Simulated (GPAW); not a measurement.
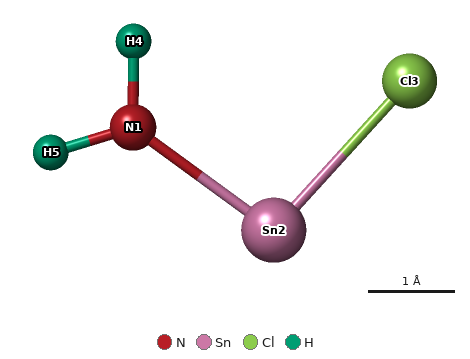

**Figure 1.** The input geometry (ball-and-stick view, seen on its broad side; atoms are numbered from 1 in the order of the input). Sticks mark near contacts. Bond lengths as drawn: Cl–Sn 2.37 Å, H–N 1.01 Å and N–Sn 2.05 Å.

## Calculation of the molecule and its ions, with input and output: SnNH₂Cl (part 1 of 3)

SnNH₂Cl, SMILES [NH2][Sn][Cl], computed with LDA (PW92)/sz(dzp), scalar-relativistic datasets (GPAW 26.7.0).

The run did not end well. The geometry comes from this level: GFN2-xTB.

What the program printed
```
__  _  _
 | _ |_)|_||  |
 |__||  | ||/\| - 26.7.0

units:  Angstrom and eV
cores:  1
OpenMP: False

Versions:
  Python: 3.12.14
  ASE:    3.29.0
  Numpy:  2.5.5
  Scipy:  1.18.1
  Libxc:  7.0.0

        _gpaw.cpython-312-aarch64-linux-gnu.so

Input parameters:
  mode=LCAO(),
  basis={'default': 'sz(dzp)'},
  charge=0.0,
  h=0.25,
  maxiter=100,
  occupations=Occupations(name='fermi-dirac', width=0.0, fixmagmom=False),
  symmetry=Symmetry(point_group=False, time_reversal=False),
  xc=XC(name='LDA')
        .------------------------------.
       /|                              |
      / |                              |
     /  |                              |
    /   |                              |
   /    |                              |
  /     |                              |
 *      |                              |
 |      |                              |
 |      |                              |
 |      |         Sn    Cl             |
 |      |       H N H                  |
 |      |                              |
 |      |                              |
 |      .------------------------------.
 |     /                              /
 |    /                              /
 |   /                              /
 |  /                              /
 | /                              /
 |/                              /
 *------------------------------*

Atoms  # Å, Bohr magnetons
|   | symbol |        x |        y |        z |    initial magnetic moments |
|---|--------|----------|----------|----------|-----------------------------|
| 0 |      N | 5.367210 | 6.190980 | 5.110450 | ( 0.0000,  0.0000,  0.0000) |
| 1 |     Sn | 5.641630 | 4.787330 | 6.581360 | ( 0.0000,  0.0000,  0.0000) |
| 2 |     Cl | 7.967310 | 4.500000 | 6.226910 | ( 0.0000,  0.0000,  0.0000) |
| 3 |      H | 6.085350 | 6.558020 | 4.500000 | ( 0.0000,  0.0000,  0.0000) |
| 4 |      H | 4.500000 | 6.646170 | 4.859520 | ( 0.0000,  0.0000,  0.0000) |

Unit cell  # Å
| periodic |         x |         y |         z |   lengths |    angles |
|----------|-----------|-----------|-----------|-----------|-----------|
|       no | 12.467310 |  0.000000 |  0.000000 | 12.467310 | 90.000000 |
|       no |  0.000000 | 11.146170 |  0.000000 | 11.146170 | 90.000000 |
|       no |  0.000000 |  0.000000 | 11.081360 | 11.081360 | 90.000000 |

Number of symmetries: 1
Symmetry operations  # r_c * U_cc + t_c -> r_c
|   | kind |            matrix            |
|---|------|------------------------------|
| 0 |  E   |  1, 0, 0,  0, 1, 0,  0, 0, 1 |

BZ-sampling:
  Number of BZ points: 1
  Number of IBZ points: 1

  Monkhorst-Pack size: [1, 1, 1]
  Monkhorst-Pack shift: [0, 0, 0]

K-points  # in reciprocal-cell coordinates
|   |                                coordinates |     weight |
|---|--------------------------------------------|------------|
| 0 | (  0.00000000,   0.00000000,   0.00000000) | 1.00000000 |

basis functions: 19
Spin-components: 1 (collinear spins)
Bands:           19
Projectors:      22
Spin-degeneracy: 2
Datatype:        <class 'float'>

  Storage: CPU
  Wave functions: 2_888 bytes (2_888 per core)

Parallelization:
  kpt:    1
  domain: 1
  band:   1

Density:
  Valence electrons: 28.0
  Components: 1
  Grid points: [48 44 44]
  Charge: 0.0  # |e|

Potential:
  Grid points: [48 44 44]

species:
  N:
    name:    Nitrogen
    Z:       7.0
    valence: 5
    core:    2
    charge:  0.0  # [|e|]
    file:    N.LDA.gz
    compensation charges:
      type: gauss
      rc: 0.18  # [Å]
      lmax: 2
    cutoffs:
      filter: 1.11  # [Å]
      core: 0.96  # [Å]
    projectors
    | kind |    occ | energy [eV] | rcut [Å] |
    |------|--------|-------------|----------|
    |   2s |  2.000 |     -18.420 |    0.603 |
    |   2p |  3.000 |      -7.237 |    0.529 |
    |    s |        |       8.791 |    0.603 |
    |    p |        |      19.974 |    0.529 |
    |    d |        |       0.000 |    0.577 |

    LCAO basis set for N:
      Name: sz(dzp)
      File: N.dzp.basis.gz
      Number of radial functions: 2
      Number of spherical harmonics: 4
        l=0, rc=4.8594 Bohr: 2s-sz confined orbital
        l=1, rc=6.0625 Bohr: 2p-sz confined orbital
      Number of RI-basis functions 0

  Sn:
    name:    Tin
    Z:       50.0
    valence: 14
    core:    36
    charge:  0.0  # [|e|]
    file:    Sn.LDA.gz
    compensation charges:
      type: gauss
      rc: 0.38  # [Å]
      lmax: 2
    cutoffs:
      filter: 2.23  # [Å]
      core: 2.35  # [Å]
    projectors
    | kind |    occ | energy [eV] | rcut [Å] |
    |------|--------|-------------|----------|
    |   5s |  2.000 |     -10.799 |    1.201 |
    |   5p |  2.000 |      -3.869 |    1.270 |
    |   4d | 10.000 |     -25.910 |    1.185 |
    |    s |        |      16.413 |    1.201 |
    |    p |        |      23.342 |    1.270 |
    |    d |        |       1.302 |    1.185 |

    LCAO basis set for Sn:
      Name: sz(dzp)
      File: Sn.dzp.basis.gz
      Number of radial functions: 3
      Number of spherical harmonics: 9
        l=0, rc=7.1250 Bohr: 5s-sz confined orbital
        l=1, rc=9.5469 Bohr: 5p-sz confined orbital
        l=2, rc=4.0625 Bohr: 4d-sz confined orbital
      Number of RI-basis functions 0

  Cl:
    name:    Chlorine
    Z:       17.0
    valence: 7
    core:    10
    charge:  0.0  # [|e|]
    file:    Cl.LDA.gz
    compensation charges:
      type: gauss
      rc: 0.25  # [Å]
      lmax: 2
    cutoffs:
      filter: 1.40  # [Å]
      core: 1.49  # [Å]
    projectors
    | kind |    occ | energy [eV] | rcut [Å] |
    |------|--------|-------------|----------|
    |   3s |  2.000 |     -20.688 |    0.794 |
    |   3p |  5.000 |      -8.701 |    0.794 |
    |    s |        |       6.523 |    0.794 |
    |    p |        |      18.511 |    0.794 |
    |    d |        |       0.000 |    0.794 |

    LCAO basis set for Cl:
      Name: sz(dzp)
      File: Cl.dzp.basis.gz
      Number of radial functions: 2
      Number of spherical harmonics: 4
        l=0, rc=5.1719 Bohr: 3s-sz confined orbital
        l=1, rc=6.2656 Bohr: 3p-sz confined orbital
      Number of RI-basis functions 0

  H:
    name:    Hydrogen
    Z:       1.0
    valence: 1
    core:    0
    charge:  0.0  # [|e|]
    file:    H.LDA.gz
    compensation charges:
      type: gauss
      rc: 0.15  # [Å]
      lmax: 2
    cutoffs:
      filter: 0.85  # [Å]
      core: 0.53  # [Å]
    projectors
    | kind |    occ | energy [eV] | rcut [Å] |
    |------|--------|-------------|----------|
    |   1s |  1.000 |      -6.353 |    0.476 |
    |    s |        |      20.858 |    0.476 |
    |    p |        |       0.000 |    0.476 |

    LCAO basis set for H:
      Name: sz(dzp)
      File: H.dzp.basis.gz
      Number of radial functions: 1
      Number of spherical harmonics: 1
        l=0, rc=6.4219 Bohr: 1s-sz confined orbital
      Number of RI-basis functions 0

Reference energy: -181879.848804  # eV

eigensolver:
  <gpaw.new.lcao.eigensolver.LCAOEigensolver object at 0xe83abab7f860>
density mixing:
  MSR1-Mixer
  Pratt-step length: 0.05
  Maximum mixing coefficient: 0.75
  Old densities: 10
  SVD Regularization: 0.005
  Good broyden scale: 1.0
  Trust region scale: 1.0
  Backstep threshold: 4.0
  History deletion threshold: 6.0
  Fourier metric: weight=20.0, sigma=0.015

occupation numbers:
  # Zero width

FastPoissonSolver using
    Stencil: 6*3+1=19 point O(h^6) finite-difference Laplacian
    FFT axes: []
    FST axes: [np.int64(1), np.int64(2), np.int64(0)]

xc functional:
  name: None
interpolation: tri-quintic # 5. degree polynomial

        .------------------------------.
       /|                              |
      / |                              |
     /  |                              |
    /   |                              |
   /    |                              |
  /     |                              |
 *      |                              |
 |      |                              |
 |      |                              |
 |      |         Sn    Cl             |
 |      |       H N H                  |
 |      |                              |
 |      |                              |
 |      .------------------------------.
 |     /                              /
 |    /                              /
 |   /                              /
 |  /                              /
 | /                              /
 |/                              /
 *------------------------------*

Atoms  # Å, Bohr magnetons
|   | symbol |        x |        y |        z |    initial magnetic moments |
|---|--------|----------|----------|----------|-----------------------------|
| 0 |      N | 5.367210 | 6.190980 | 5.110450 | ( 0.0000,  0.0000,  0.0000) |
| 1 |     Sn | 5.641630 | 4.787330 | 6.581360 | ( 0.0000,  0.0000,  0.0000) |
| 2 |     Cl | 7.967310 | 4.500000 | 6.226910 | ( 0.0000,  0.0000,  0.0000) |
| 3 |      H | 6.085350 | 6.558020 | 4.500000 | ( 0.0000,  0.0000,  0.0000) |
| 4 |      H | 4.500000 | 6.646170 | 4.859520 | ( 0.0000,  0.0000,  0.0000) |

Unit cell  # Å
| periodic |         x |         y |         z |   lengths |    angles |
|----------|-----------|-----------|-----------|-----------|-----------|
|       no | 12.467310 |  0.000000 |  0.000000 | 12.467310 | 90.000000 |
|       no |  0.000000 | 11.146170 |  0.000000 | 11.146170 | 90.000000 |
|       no |  0.000000 |  0.000000 | 11.081360 | 11.081360 | 90.000000 |

Number of symmetries: 1
Symmetry operations  # r_c * U_cc + t_c -> r_c
|   | kind |            matrix            |
|---|------|------------------------------|
| 0 |  E   |  1, 0, 0,  0, 1, 0,  0, 0, 1 |

BZ-sampling:
  Number of BZ points: 1
  Number of IBZ points: 1

  Monkhorst-Pack size: [1, 1, 1]
  Monkhorst-Pack shift: [0, 0, 0]

K-points  # in reciprocal-cell coordinates
|   |                                coordinates |     weight |
|---|--------------------------------------------|------------|
| 0 | (  0.00000000,   0.00000000,   0.00000000) | 1.00000000 |

basis functions: 19
Spin-components: 1 (collinear spins)
Bands:           19
Projectors:      22
Spin-degeneracy: 2
Datatype:        <class 'float'>

  Storage: CPU
  Wave functions: 2_888 bytes (2_888 per core)

Parallelization:
  kpt:    1
  domain: 1
  band:   1

Density:
  Valence electrons: 28.0
  Components: 1
  Grid points: [48 44 44]
  Charge: 0.0  # |e|

Potential:
  Grid points: [48 44 44]

species:
  N:
    name:    Nitrogen
    Z:       7.0
    valence: 5
    core:    2
    charge:  0.0  # [|e|]
    file:    N.LDA.gz
    compensation charges:
      type: gauss
      rc: 0.18  # [Å]
      lmax: 2
    cutoffs:
      filter: 1.11  # [Å]
      core: 0.96  # [Å]
    projectors
    | kind |    occ | energy [eV] | rcut [Å] |
    |------|--------|-------------|----------|
    |   2s |  2.000 |     -18.420 |    0.603 |
    |   2p |  3.000 |      -7.237 |    0.529 |
    |    s |        |       8.791 |    0.603 |
    |    p |        |      19.974 |    0.529 |
    |    d |        |       0.000 |    0.577 |

    LCAO basis set for N:
      Name: sz(dzp)
      File: N.dzp.basis.gz
      Number of radial functions: 2
      Number of spherical harmonics: 4
        l=0, rc=4.8594 Bohr: 2s-sz confined orbital
        l=1, rc=6.0625 Bohr: 2p-sz confined orbital
      Number of RI-basis functions 0

  Sn:
    name:    Tin
    Z:       50.0
    valence: 14
    core:    36
    charge:  0.0  # [|e|]
    file:    Sn.LDA.gz
    compensation charges:
      type: gauss
      rc: 0.38  # [Å]
      lmax: 2
    cutoffs:
      filter: 2.23  # [Å]
      core: 2.35  # [Å]
    projectors
    | kind |    occ | energy [eV] | rcut [Å] |
    |------|--------|-------------|----------|
    |   5s |  2.000 |     -10.799 |    1.201 |
    |   5p |  2.000 |      -3.869 |    1.270 |
    |   4d | 10.000 |     -25.910 |    1.185 |
    |    s |        |      16.413 |    1.201 |
    |    p |        |      23.342 |    1.270 |
    |    d |        |       1.302 |    1.185 |

    LCAO basis set for Sn:
      Name: sz(dzp)
      File: Sn.dzp.basis.gz
      Number of radial functions: 3
      Number of spherical harmonics: 9
        l=0, rc=7.1250 Bohr: 5s-sz confined orbital
        l=1, rc=9.5469 Bohr: 5p-sz confined orbital
        l=2, rc=4.0625 Bohr: 4d-sz confined orbital
      Number of RI-basis functions 0

  Cl:
    name:    Chlorine
    Z:       17.0
    valence: 7
    core:    10
    charge:  0.0  # [|e|]
    file:    Cl.LDA.gz
    compensation charges:
      type: gauss
      rc: 0.25  # [Å]
      lmax: 2
    cutoffs:
      filter: 1.40  # [Å]
      core: 1.49  # [Å]
    projectors
    | kind |    occ | energy [eV] | rcut [Å] |
    |------|--------|-------------|----------|
    |   3s |  2.000 |     -20.688 |    0.794 |
    |   3p |  5.000 |      -8.701 |    0.794 |
    |    s |        |       6.523 |    0.794 |
    |    p |        |      18.511 |    0.794 |
    |    d |        |       0.000 |    0.794 |

    LCAO basis set for Cl:
      Name: sz(dzp)
      File: Cl.dzp.basis.gz
      Number of radial functions: 2
      Number of spherical harmonics: 4
        l=0, rc=5.1719 Bohr: 3s-sz confined orbital
        l=1, rc=6.2656 Bohr: 3p-sz confined orbital
      Number of RI-basis functions 0

  H:
    name:    Hydrogen
    Z:       1.0
    valence: 1
    core:    0
    charge:  0.0  # [|e|]
    file:    H.LDA.gz
    compensation charges:
      type: gauss
      rc: 0.15  # [Å]
      lmax: 2
    cutoffs:
      filter: 0.85  # [Å]
      core: 0.53  # [Å]
    projectors
    | kind |    occ | energy [eV] | rcut [Å] |
    |------|--------|-------------|----------|
    |   1s |  1.000 |      -6.353 |    0.476 |
    |    s |        |      20.858 |    0.476 |
    |    p |        |       0.000 |    0.476 |

    LCAO basis set for H:
      Name: sz(dzp)
      File: H.dzp.basis.gz
      Number of radial functions: 1
      Number of spherical harmonics: 1
        l=0, rc=6.4219 Bohr: 1s-sz confined orbital
      Number of RI-basis functions 0

Reference energy: -181879.848804  # eV

eigensolver:
  <gpaw.new.lcao.eigensolver.LCAOEigensolver object at 0xe83ab3d7f560>
density mixing:
  MSR1-Mixer
  Pratt-step length: 0.05
  Maximum mixing coefficient: 0.75
  Old densities: 10
  SVD Regularization: 0.005
  Good broyden scale: 1.0
  Trust region scale: 1.0
  Backstep threshold: 4.0
  History deletion threshold: 6.0
  Fourier metric: weight=20.0, sigma=0.015

occupation numbers:
  # Zero width

FastPoissonSolver using
    Stencil: 6*3+1=19 point O(h^6) finite-difference Laplacian
    FFT axes: []
    FST axes: [np.int64(1), np.int64(2), np.int64(0)]

xc functional:
  name: None
interpolation: tri-quintic # 5. degree polynomial

Initialization done in: 1.356 s

convergence criteria:
- Maximum [total energy] change in last 3 cyles: 0.0005 eV / valence electron
- Maximum integral of absolute [dens]ity change: 0.0001 electrons / valence electron
- Maximum integral of absolute [eigenst]ate change: 4e-08 eV^2 / valence electron
maximum number of iterations: 100

SCF iterations
|iter     |     time |      energy | eigst |  dens |
|---------|----------|-------------|-------|-------|
|iter:   1| 00:00:02 |  -18.936638 |      c|       |
|iter:   2| 00:00:02 |  -18.501448 |      c| -1.00 |
|iter:   3| 00:00:02 |  -17.090579 |      c| -1.04 |
|iter:   4| 00:00:02 |  -17.032232 |      c| -1.66 |
|iter:   5| 00:00:02 |  -16.981532 |      c| -1.77 |
|iter:   6| 00:00:02 |  -16.978260 |      c| -2.42 |
|iter:   7| 00:00:02 |  -16.978103c|      c| -2.98 |
|iter:   8| 00:00:02 |  -16.978081c|      c| -3.49 |
|iter:   9| 00:00:03 |  -16.978080c|      c| -4.42c|

Converged in 9 steps
SCF loop duration: 0.951 s (0.106 s/step)
Energy contributions relative to reference atoms: (reference = -181879.848804)

Energy contributions:
  Kinetic:          81.060696
  Coulomb:         -75.444536
  Zero:              2.258983
  External:          0.000000
  Xc:              -24.853224
  Entropy:           0.000000
  Spinorbit:         0.000000
  ----------------------------
  Free energy:     -16.978080
  Extrapolated:    -16.978080

dipole moment: (-0.503186, 0.226339, -0.103373)  # |e|*Ang

Fermi level: -4.354
Eigenvalues  # (at kpt = [0.000, 0.000, 0.000])
| band index |      eig [eV] | occ [0-2] |
|------------|---------------|-----------|
|          0 |       -25.418 |     2.000 |
|        ... |               |           |
|          6 |       -18.882 |     2.000 |
|          7 |       -12.466 |     2.000 |
|          8 |       -12.245 |     2.000 |
|          9 |        -8.657 |     2.000 |
|         10 |        -7.057 |     2.000 |
|         11 |        -6.724 |     2.000 |
|         12 |        -6.174 |     2.000 |
|         13 |        -5.988 |     2.000 |
|         14 |        -2.719 |     0.000 |
|         15 |        -0.622 |     0.000 |
|         16 |         0.667 |     0.000 |
|         17 |         5.040 |     0.000 |
|         18 |         6.063 |     0.000 |

Gap: 3.268 eV
Transition (v -> c):
  (s=0, k=0, n=13, [0.00, 0.00, 0.00]) -> (s=0, k=0, n=14, [0.00, 0.00, 0.00])
No difference between direct/indirect transitions
vacuum-level: 0.000  # V
neutral       -16.97808 eV
  __  _  _
 | _ |_)|_||  |
 |__||  | ||/\| - 26.7.0

units:  Angstrom and eV
cores:  1
OpenMP: False

Versions:
  Python: 3.12.14
  ASE:    3.29.0
  Numpy:  2.5.5
  Scipy:  1.18.1
  Libxc:  7.0.0

        _gpaw.cpython-312-aarch64-linux-gnu.so

Input parameters:
  mode=LCAO(),
  basis={'default': 'sz(dzp)'},
  charge=1,
  h=0.25,
  maxiter=100,
  occupations=Occupations(name='fermi-dirac', width=0.0, fixmagmom=True),
  symmetry=Symmetry(point_group=False, time_reversal=False),
  xc=XC(name='LDA')

timing:  # [seconds]
  Total: 2.371  # ━━━━━━━━━━━━━━━━━━━━━━━━━━━━━━━━━━━━━━━━━━━━━━━━━━━━━━━━━━━
  Init:  1.356  # ━━━━━━━━━━━━━━━━━━━━━━━━━━━━━━━━━╸
  SCF:   0.951  # ━━━━━━━━━━━━━━━━━━━━━━━╸
```

The GPAW run behind this (5 atoms in its input) lasted 28 s of wall time on one thread of Arm Neoverse V2. The host was shared with other jobs.
